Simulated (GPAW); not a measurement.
**Run report: C2H4SSi, property calculation**

- system: C2H4SSi
- method: LDA (PW92)/real-space grid, scalar-relativistic datasets (GPAW 26.7.0)

The geometry comes from this level: GFN2-xTB.

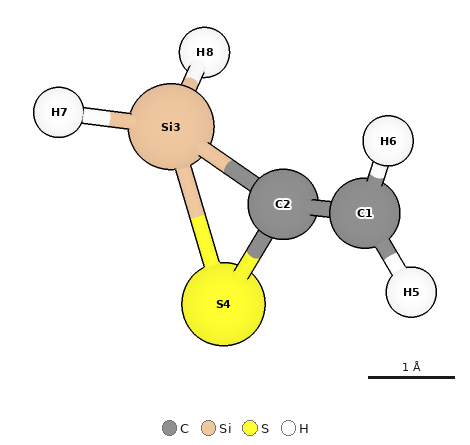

**Figure 1.** The structure as given in the input (ball-and-stick view, seen at a tilt; atoms are numbered from 1 in the order of the input).

**The input (sp.py)**
```python
import numpy as np
from ase.io import read
from ase.units import Debye
from gpaw import GPAW

# Set up the molecule
atoms = read('c2h4ssi.sdf')
atoms.center(vacuum=4.5)

# Ground state
dft = GPAW(mode='fd', h=0.2, xc='LDA', maxiter=100, txt='-')
atoms.calc = dft

energy = atoms.get_potential_energy()
print(f'Energy = {energy:.5f} eV')
forces = atoms.get_forces()
print('Forces (eV/Ang)')
for symbol, f in zip(atoms.symbols, forces):
    print(f'{symbol:2} {f[0]:9.4f} {f[1]:9.4f} {f[2]:9.4f}')
dipole = atoms.get_dipole_moment() / Debye
print(f'Dipole = {np.linalg.norm(dipole):.3f} D')
homo, lumo = dft.get_homo_lumo()
print(f'HOMO                    {homo:.3f} eV')
print(f'LUMO                    {lumo:.3f} eV')
print(f'Gap: {lumo - homo:.3f} eV')
```

**File c2h4ssi.sdf**
```

     RDKit          3D

  8  8  0  0  0  0  0  0  0  0999 V2000
   -0.6680    1.4466   -0.2425 C   0  0  0  0  0  0  0  0  0  0  0  0
   -0.1615    0.2325   -0.2547 C   0  0  0  0  0  0  0  0  0  0  0  0
    0.6488   -1.2302    0.5180 Si  0  0  0  0  0  4  0  0  0  0  0  0
    0.0182   -0.9983   -1.5434 S   0  0  0  0  0  0  0  0  0  0  0  0
   -1.0876    1.9006   -1.1259 H   0  0  0  0  0  0  0  0  0  0  0  0
   -0.6782    2.0328    0.6620 H   0  0  0  0  0  0  0  0  0  0  0  0
    2.0854   -1.2259    0.7026 H   0  0  0  0  0  0  0  0  0  0  0  0
   -0.1571   -2.1581    1.2841 H   0  0  0  0  0  0  0  0  0  0  0  0
  2  1  2  0
  3  2  1  0
  4  3  1  0
  4  2  1  0
  5  1  1  0
  6  1  1  0
  7  3  1  0
  8  3  1  0
M  END
$$$$
```

Launched with:
```bash
OMP_NUM_THREADS=1 python sp.py
```

**Log**
```
__  _  _
 | _ |_)|_||  |
 |__||  | ||/\| - 26.7.0

units:  Angstrom and eV
cores:  1
OpenMP: False

Versions:
  Python: 3.12.14
  ASE:    3.29.0
  Numpy:  2.5.5
  Scipy:  1.18.1
  Libxc:  7.0.0

        _gpaw.cpython-312-aarch64-linux-gnu.so

Input parameters:
  mode=FD(),
  h=0.2,
  maxiter=100,
  xc=XC(name='LDA')

Diagonalizing LCAO Hamiltonian
Converting LCAO to fd mode
         .-----------------------------.
        /|                             |
       / |                             |
      /  |                             |
     /   |                             |
    /    |                             |
   /     |                             |
  /      |                             |
 *       |                             |
 |       |        H                    |
 |       |                             |
 |       |       HCCSi H               |
 |       |       H                     |
 |       |                             |
 |       |        S                    |
 |       .-----------------------------.
 |      /                             /
 |     /                             /
 |    /                             /
 |   /                             /
 |  /                             /
 | /                             /
 |/                             /
 *-----------------------------*

Atoms  # Å, Bohr magnetons
|   | symbol |        x |        y |        z |    initial magnetic moments |
|---|--------|----------|----------|----------|-----------------------------|
| 0 |      C | 4.919600 | 8.104700 | 5.800900 | ( 0.0000,  0.0000,  0.0000) |
| 1 |      C | 5.426100 | 6.890600 | 5.788700 | ( 0.0000,  0.0000,  0.0000) |
| 2 |     Si | 6.236400 | 5.427900 | 6.561400 | ( 0.0000,  0.0000,  0.0000) |
| 3 |      S | 5.605800 | 5.659800 | 4.500000 | ( 0.0000,  0.0000,  0.0000) |
| 4 |      H | 4.500000 | 8.558700 | 4.917500 | ( 0.0000,  0.0000,  0.0000) |
| 5 |      H | 4.909400 | 8.690900 | 6.705400 | ( 0.0000,  0.0000,  0.0000) |
| 6 |      H | 7.673000 | 5.432200 | 6.746000 | ( 0.0000,  0.0000,  0.0000) |
| 7 |      H | 5.430500 | 4.500000 | 7.327500 | ( 0.0000,  0.0000,  0.0000) |

Unit cell  # Å
| periodic |         x |         y |         z |   lengths |    angles |
|----------|-----------|-----------|-----------|-----------|-----------|
|       no | 12.173000 |  0.000000 |  0.000000 | 12.173000 | 90.000000 |
|       no |  0.000000 | 13.190900 |  0.000000 | 13.190900 | 90.000000 |
|       no |  0.000000 |  0.000000 | 11.827500 | 11.827500 | 90.000000 |

Number of symmetries: 1
Symmetry operations  # r_c * U_cc + t_c -> r_c
|   | kind |            matrix            |
|---|------|------------------------------|
| 0 |  E   |  1, 0, 0,  0, 1, 0,  0, 0, 1 |

BZ-sampling:
  Number of BZ points: 1
  Number of IBZ points: 1

  Monkhorst-Pack size: [1, 1, 1]
  Monkhorst-Pack shift: [0, 0, 0]

K-points  # in reciprocal-cell coordinates
|   |                                coordinates |     weight |
|---|--------------------------------------------|------------|
| 0 | (  0.00000000,   0.00000000,   0.00000000) | 1.00000000 |

Uniform wave function grid shape: (np.int64(59), np.int64(63), np.int64(59))
Spin-components: 1 (collinear spins)
Bands:           18
Projectors:      32
Spin-degeneracy: 2
Datatype:        float64

  Storage: CPU
  Wave functions: 31_579_632 bytes (31_579_632 per core)

Parallelization:
  kpt:    1
  domain: 1
  band:   1

Density:
  Valence electrons: 22.0
  Components: 1
  Grid points: [60 64 60]
  Charge: 0.0  # |e|

Potential:
  Grid points: [60 64 60]

species:
  C:
    name:    Carbon
    Z:       6.0
    valence: 4
    core:    2
    charge:  0.0  # [|e|]
    file:    C.LDA.gz
    compensation charges:
      type: gauss
      rc: 0.20  # [Å]
      lmax: 2
    cutoffs:
      filter: 1.14  # [Å]
      core: 1.14  # [Å]
    projectors
    | kind |    occ | energy [eV] | rcut [Å] |
    |------|--------|-------------|----------|
    |   2s |  2.000 |     -13.639 |    0.635 |
    |   2p |  2.000 |      -5.414 |    0.635 |
    |    s |        |      13.573 |    0.635 |
    |    p |        |      21.797 |    0.635 |
    |    d |        |       0.000 |    0.635 |

    Using partial waves for C as LCAO basis

  Si:
    name:    Silicon
    Z:       14.0
    valence: 4
    core:    10
    charge:  0.0  # [|e|]
    file:    Si.LDA.gz
    compensation charges:
      type: gauss
      rc: 0.33  # [Å]
      lmax: 2
    cutoffs:
      filter: 1.86  # [Å]
      core: 2.06  # [Å]
    projectors
    | kind |    occ | energy [eV] | rcut [Å] |
    |------|--------|-------------|----------|
    |   3s |  2.000 |     -10.878 |    1.058 |
    |   3p |  2.000 |      -4.162 |    1.058 |
    |    s |        |      16.334 |    1.058 |
    |    p |        |      23.049 |    1.058 |
    |    d |        |       0.000 |    1.058 |

    Using partial waves for Si as LCAO basis

  S:
    name:    Sulfur
    Z:       16.0
    valence: 6
    core:    10
    charge:  0.0  # [|e|]
    file:    S.LDA.gz
    compensation charges:
      type: gauss
      rc: 0.24  # [Å]
      lmax: 2
    cutoffs:
      filter: 1.77  # [Å]
      core: 1.66  # [Å]
    projectors
    | kind |    occ | energy [eV] | rcut [Å] |
    |------|--------|-------------|----------|
    |   3s |  2.000 |     -17.278 |    0.974 |
    |   3p |  4.000 |      -7.106 |    0.979 |
    |    s |        |       9.933 |    0.974 |
    |    p |        |      20.105 |    0.979 |
    |    d |        |       0.000 |    0.900 |

    Using partial waves for S as LCAO basis

  H:
    name:    Hydrogen
    Z:       1.0
    valence: 1
    core:    0
    charge:  0.0  # [|e|]
    file:    H.LDA.gz
    compensation charges:
      type: gauss
      rc: 0.15  # [Å]
      lmax: 2
    cutoffs:
      filter: 0.85  # [Å]
      core: 0.53  # [Å]
    projectors
    | kind |    occ | energy [eV] | rcut [Å] |
    |------|--------|-------------|----------|
    |   1s |  1.000 |      -6.353 |    0.476 |
    |    s |        |      20.858 |    0.476 |
    |    p |        |       0.000 |    0.476 |

    Using partial waves for H as LCAO basis

Reference energy: -20769.418035  # eV

eigensolver:
  PPCG
  Converge bands: occupied
  niter=2

density mixing:
  MSR1-Mixer
  Pratt-step length: 0.05
  Maximum mixing coefficient: 0.75
  Old densities: 10
  SVD Regularization: 0.005
  Good broyden scale: 1.0
  Trust region scale: 1.0
  Backstep threshold: 4.0
  History deletion threshold: 6.0
  Fourier metric: weight=20.0, sigma=0.015

occupation numbers:
  # Zero width

FastPoissonSolver using
    Stencil: 6*3+1=19 point O(h^6) finite-difference Laplacian
    FFT axes: []
    FST axes: [np.int64(0), np.int64(2), np.int64(1)]

xc functional:
  name: None
interpolation: tri-quintic # 5. degree polynomial

Initialization done in: 1.220 s

convergence criteria:
- Maximum [total energy] change in last 3 cyles: 0.0005 eV / valence electron
- Maximum integral of absolute [dens]ity change: 0.0001 electrons / valence electron
- Maximum integral of absolute [eigenst]ate change: 4e-08 eV^2 / valence electron
maximum number of iterations: 100

SCF iterations
|iter     |     time |      energy | eigst |  dens |
|---------|----------|-------------|-------|-------|
|iter:   1| 00:00:02 |  -46.783157 | +1.16 |       |
|iter:   2| 00:00:03 |  -45.870112 | +0.04 | -0.63 |
|iter:   3| 00:00:04 |  -42.417822 | +0.41 | -0.67 |
|iter:   4| 00:00:05 |  -42.233383 | -0.00 | -1.22 |
|iter:   5| 00:00:06 |  -42.207927 | -1.02 | -1.53 |
|iter:   6| 00:00:07 |  -42.204930 | -1.69 | -1.90 |
|iter:   7| 00:00:08 |  -42.204868c| -2.53 | -2.37 |
|iter:   8| 00:00:09 |  -42.204909c| -3.31 | -2.68 |
|iter:   9| 00:00:09 |  -42.204919c| -4.11 | -3.16 |
|iter:  10| 00:00:10 |  -42.204920c| -4.94 | -3.81 |
|iter:  11| 00:00:11 |  -42.204920c| -5.70 | -4.36c|
|iter:  12| 00:00:12 |  -42.204920c| -6.39 | -4.91c|
|iter:  13| 00:00:13 |  -42.204920c| -7.01 | -5.29c|
|iter:  14| 00:00:14 |  -42.204920c| -7.68c| -5.71c|

Converged in 14 steps
SCF loop duration: 12.801 s (0.914 s/step)
Energy contributions relative to reference atoms: (reference = -20769.418035)

Energy contributions:
  Kinetic:          47.098043
  Coulomb:         -49.124622
  Zero:              0.388558
  External:          0.000000
  Xc:              -40.566899
  Entropy:           0.000000
  Spinorbit:         0.000000
  ----------------------------
  Free energy:     -42.204920
  Extrapolated:    -42.204920

dipole moment: (0.108309, -0.041817, 0.350355)  # |e|*Ang

Fermi level: -3.817
Eigenvalues  # (at kpt = [0.000, 0.000, 0.000])
| band index |      eig [eV] | occ [0-2] |
|------------|---------------|-----------|
|          0 |       -20.242 |     2.000 |
|        ... |               |           |
|          3 |       -12.669 |     2.000 |
|          4 |       -10.864 |     2.000 |
|          5 |       -10.683 |     2.000 |
|          6 |        -9.801 |     2.000 |
|          7 |        -7.957 |     2.000 |
|          8 |        -7.933 |     2.000 |
|          9 |        -6.924 |     2.000 |
|         10 |        -5.667 |     2.000 |
|         11 |        -1.968 |     0.000 |
|         12 |        -1.673 |     0.000 |
|         13 |        -0.863 |     0.000 |
|         14 |        -0.528 |     0.000 |
|         15 |        -0.016 |     0.000 |
|         16 |         0.156 |     0.000 |
|         17 |         1.227 |     0.000 |

Gap: 3.698 eV
Transition (v -> c):
  (s=0, k=0, n=10, [0.00, 0.00, 0.00]) -> (s=0, k=0, n=11, [0.00, 0.00, 0.00])
No difference between direct/indirect transitions
vacuum-level: 0.000  # V
Energy = -42.20492 eV

Forces  # eV/Ang
|        x |        y |        z |
|----------|----------|----------|
|  0.05314 | -0.03623 |  0.12269 |  # C    0
|  0.41668 | -1.10474 | -0.08954 |  # C    1
| -0.81081 |  1.03503 | -1.46216 |  # Si   2
|  0.09728 |  0.09711 |  0.63435 |  # S    3
| -0.20264 |  0.20484 | -0.48324 |  # H    4
|  0.03537 |  0.27475 |  0.47000 |  # H    5
|  0.69560 | -0.04194 |  0.25991 |  # H    6
| -0.30500 | -0.49096 |  0.51444 |  # H    7

Force computation time: 0.062  # s
Forces (eV/Ang)
C     0.0531   -0.0362    0.1227
C     0.4167   -1.1047   -0.0895
Si   -0.8108    1.0350   -1.4622
S     0.0973    0.0971    0.6343
H    -0.2026    0.2048   -0.4832
H     0.0354    0.2747    0.4700
H     0.6956   -0.0419    0.2599
H    -0.3050   -0.4910    0.5144
Dipole = 1.773 D
HOMO                    -5.667 eV
LUMO                    -1.968 eV
Gap: 3.698 eV
```

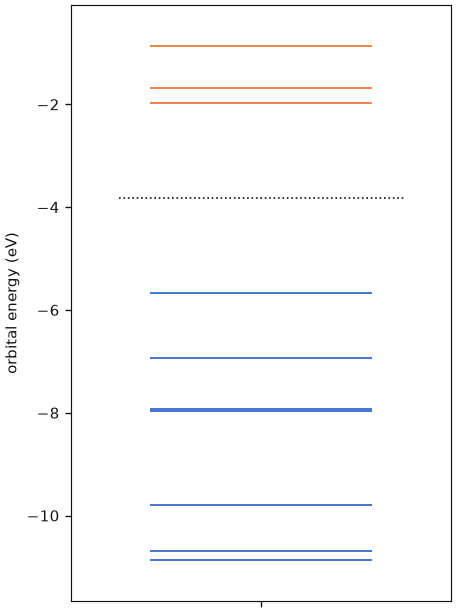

**Figure 2.** Orbital energies near the frontier; the dotted line parts filled from empty levels, and levels within 0.02 eV of each other stand side by side. Highest filled −5.67 eV, lowest empty −1.97 eV, 3.70 eV apart.

**Key numbers**

- outcome: converged
- energy relative to the program's reference atoms: −42.2049 eV
- largest force: 1.966 eV/Å
- HOMO: −5.67 eV
- LUMO: −1.97 eV
- dipole moment: 1.77 D
- hardware: 1 thread of Arm Neoverse V2, 24 GiB of memory available, shared host
- wall time: 15 s
- peak memory: 0.65 GiB
